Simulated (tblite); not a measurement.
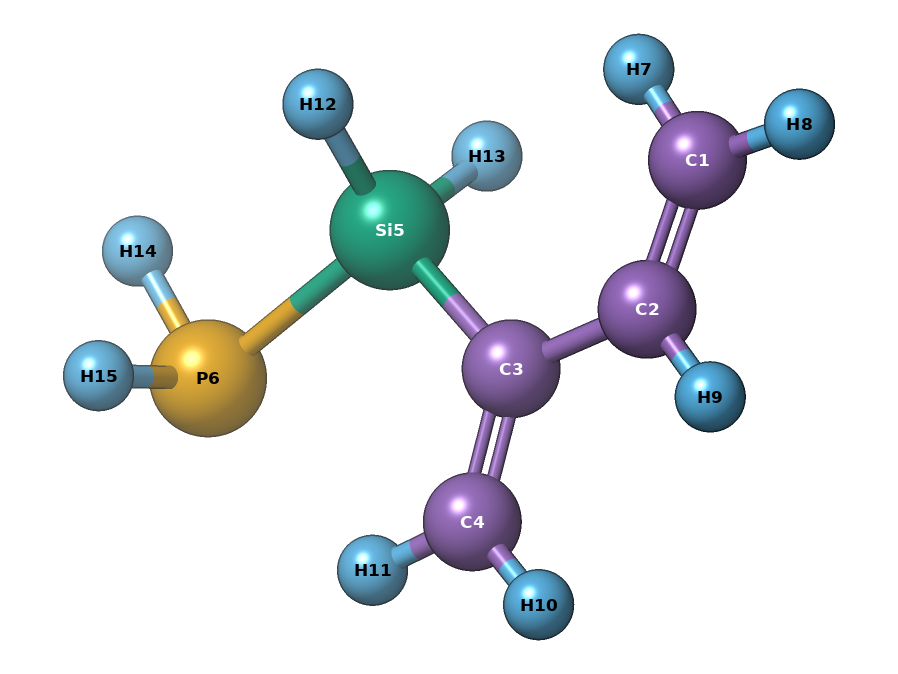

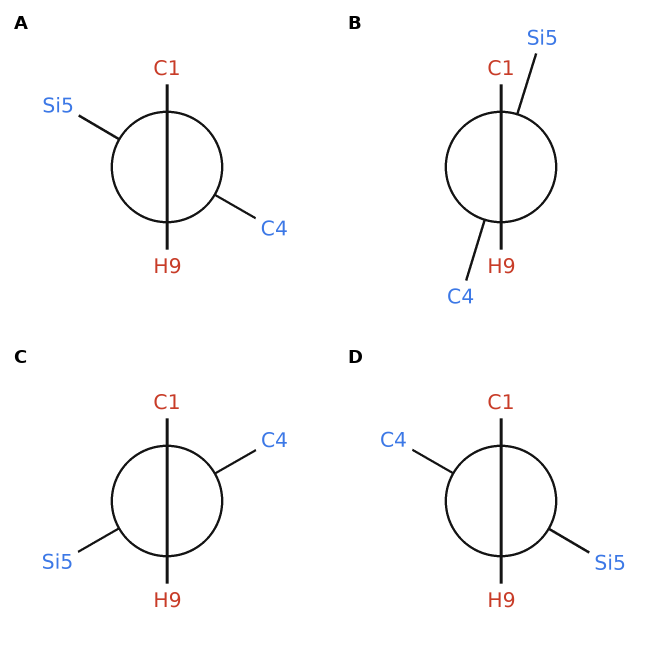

Distant atoms are faded towards the background colour. Bonds that would overlap in a projection are set slightly apart. Computed geometry: GFN2-xTB optimisation. A GFN2-xTB frequency run at this geometry shows a minimum.

### Which Newman projection shows the view along C2–C3, with C2 in front?

B. The torsion angle C1–C2–C3–Si5 is 0°, synperiplanar (eclipsed).

The GFN2-xTB harmonic vibrations run behind this (15 atoms in its input) needed 0.82 s of wall time on one thread of Arm Neoverse N1, with a peak memory of 0.18 GiB. The host was shared, so the time is rough.
